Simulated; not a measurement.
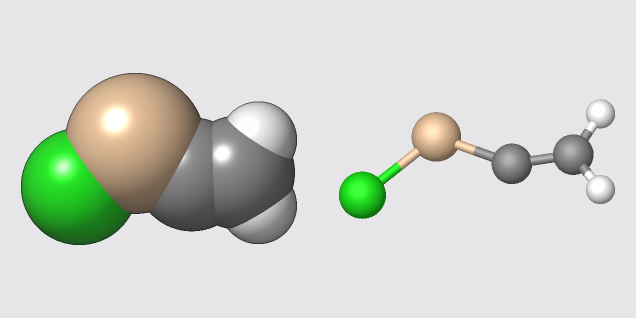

Figure made from data computed with an electronic-structure code.

Two views of one molecule. Colours: carbon grey, silicon light orange, chlorine green, hydrogen white.

State: charge +1, singlet.

Describe the molecule.

The species is C2H2ClSi(+). This geometry has Cs symmetry. All atoms lie on one plane. Coordination: 1 C trigonal planar; 1 C bent; 1 Si bent.

Time and hardware: the PBE0-D4/def2-TZVP run behind this (6 atoms in its input) needed 22 s of wall time on 2 threads of Intel Xeon 6975P-C. The host was shared with other jobs. The program was a development build.
